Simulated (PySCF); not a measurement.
## C5H13P: NMR shielding calculation

C5H13P, computed with GIAO revPBE/pcSseg-1 NMR shielding, non-relativistic, gas phase (PySCF 2.14.0).

The geometry comes from this level: GFN2-xTB. It belongs to a series of runs on one base structure; here: revPBE/pcSseg-1; guess atom. Figures and captions count atoms from 1; the log counts them from 0 in places.

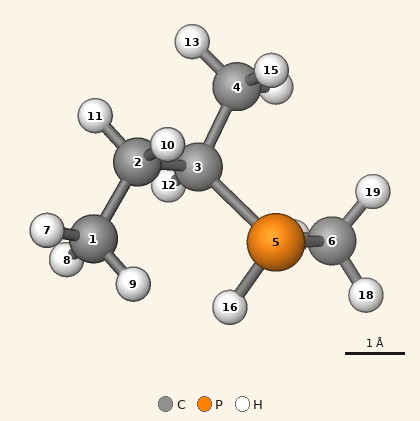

The structure as given in the input (ball-and-stick view, seen at a tilt; atoms are numbered from 1 in the order of the input).

Input
```
{"job": {"kind": "nmr", "xc": "revPBE", "basis": "pcSseg-1", "pop": false, "scf": {"guess": "atom"}}, "charge": 0, "multiplicity": 1}
C     -2.008056    -1.347449     0.570583
C     -1.613200     0.093419     0.275613
C     -0.152382     0.248589    -0.154665
C      0.137732     1.709732    -0.489981
P      1.000558    -0.324948     1.217486
C      2.622000    -0.174239     0.333338
H     -3.075220    -1.413642     0.770094
H     -1.776470    -1.989461    -0.277598
H     -1.475365    -1.718172     1.444097
H     -1.786085     0.704380     1.165188
H     -2.251837     0.482933    -0.523061
H      0.029515    -0.370119    -1.043228
H     -0.575118     2.077535    -1.226955
H      1.138674     1.829839    -0.898056
H      0.053020     2.325988     0.404109
H      0.860571    -1.689863     0.932160
H      2.547608    -0.504708    -0.701487
H      3.349737    -0.789093     0.859899
H      2.964515     0.858531     0.365330
```

The first line tells a small driver script what to run in PySCF; the rest is the geometry in Å.

Run on 1 CPU thread, shared host.

Launch command:
```bash
OMP_NUM_THREADS=1 python <driver script> task.json out
```

What the program printed
```
final grid: 137808 points
cycle   1  E = -538.8149329627  dE =  1.498e+00  |g| = 1.662e+00  |ddm| = 4.032e+00
cycle   2  E = -537.5102636850  dE =  1.305e+00  |g| = 2.596e+00  |ddm| = 4.442e+00
cycle   3  E = -539.5044330329  dE = -1.994e+00  |g| = 3.350e-01  |ddm| = 3.688e+00
cycle   4  E = -539.5219464879  dE = -1.751e-02  |g| = 2.339e-01  |ddm| = 7.291e-01
cycle   5  E = -539.5361971282  dE = -1.425e-02  |g| = 4.007e-02  |ddm| = 2.523e-01
cycle   6  E = -539.5366290012  dE = -4.319e-04  |g| = 1.296e-02  |ddm| = 7.706e-02
cycle   7  E = -539.5366742259  dE = -4.522e-05  |g| = 4.567e-03  |ddm| = 2.048e-02
cycle   8  E = -539.5366793710  dE = -5.145e-06  |g| = 1.041e-03  |ddm| = 4.862e-03
cycle   9  E = -539.5366796457  dE = -2.747e-07  |g| = 2.507e-04  |ddm| = 1.246e-03
cycle  10  E = -539.5366796606  dE = -1.498e-08  |g| = 7.803e-05  |ddm| = 3.428e-04
cycle  11  E = -539.5366796621  dE = -1.485e-09  |g| = 2.095e-05  |ddm| = 1.040e-04
cycle  12  E = -539.5366796622  dE = -1.259e-10  |g| = 3.996e-06  |ddm| = 3.515e-05
converged SCF energy = -539.5366796622

GIAO shielding tensors (ppm)
atom      isotropic    diamagn.    paramagn.     s11        s22        s33       span
  0 C      166.014     246.815     -80.801    154.507    164.172    179.363     24.856
  1 C      146.254     247.674    -101.420    132.359    140.409    165.995     33.635
  2 C      141.778     252.190    -110.412    127.049    141.471    156.815     29.766
  3 C      160.730     248.127     -87.397    147.505    152.102    182.583     35.078
  4 P      407.488     968.478    -560.990    343.779    412.661    466.023    122.244
  5 C      174.800     252.600     -77.800    162.748    175.798    185.855     23.108
  6 H       30.578      27.973       2.605     26.050     27.745     37.939     11.889
  7 H       30.995      31.018      -0.024     27.185     29.109     36.691      9.505
  8 H       30.609      30.887      -0.278     25.527     31.312     34.987      9.459
  9 H       30.414      31.976      -1.562     26.783     29.954     34.506      7.722
 10 H       30.031      31.896      -1.865     24.814     29.683     35.596     10.782
 11 H       29.893      35.496      -5.603     27.646     28.203     33.830      6.183
 12 H       30.580      31.078      -0.498     26.421     28.133     37.187     10.766
 13 H       30.467      32.249      -1.783     24.842     30.336     36.222     11.379
 14 H       30.994      31.377      -0.383     27.968     28.631     36.384      8.416
 15 H       28.219      32.617      -4.398     22.571     28.990     33.097     10.527
 16 H       30.538      32.460      -1.923     25.883     28.713     37.017     11.134
 17 H       30.643      29.228       1.415     25.936     27.647     38.347     12.411
 18 H       30.668      31.065      -0.397     26.241     29.154     36.607     10.366
```

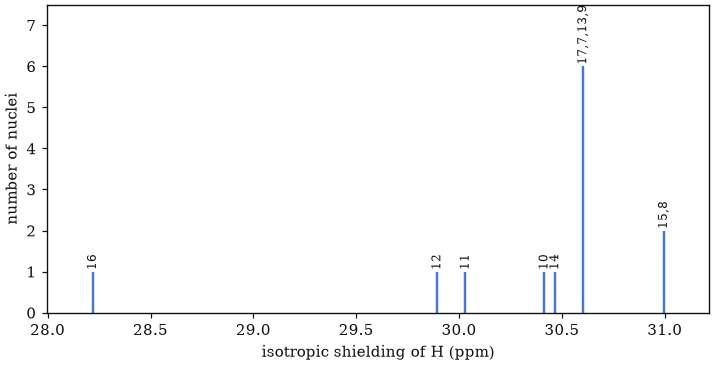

Isotropic shieldings of the hydrogen nuclei in this fixed geometry, labelled by atom number; shielding grows to the right, so chemical shift grows to the left. The least shielded is H16 (28.2 ppm), the most shielded H8 (31.0 ppm).

Key numbers

- outcome: converged
- total energy: −539.536680 hartree
- HOMO: −5.58 eV
- LUMO: 0.13 eV
- dipole moment: 1.26 D
- isotropic shielding, C: 141.8 to 174.8 ppm
- isotropic shielding, P: 407.5 ppm
- isotropic shielding, H: 28.2 to 31.0 ppm
- wall time: 26 s
- peak memory: 0.79 GiB

Remarks

Settings chosen away from the usual ones: revPBE/pcSseg-1; guess atom.

Hardware used: one thread of Arm Neoverse V2. The machine was shared with other jobs.
